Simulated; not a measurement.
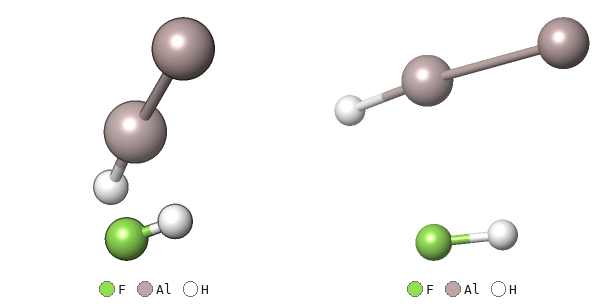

Source: calculation with the program.

Two views of one molecule.

The species is neutral and a spin doublet.

Describe the molecule.

The species is Al₂FH₂. Judged by distances it falls into 2 fragments: HF, Al2H. The point group is C1. It is an open-shell species. Coordination: 1 Al linear.

Time and hardware: the PBE0-D4/def2-TZVP run behind this (5 atoms in its input) took 2.3 min on 2 threads of Arm Neoverse V2. The host was shared with other jobs. The program was a development build.
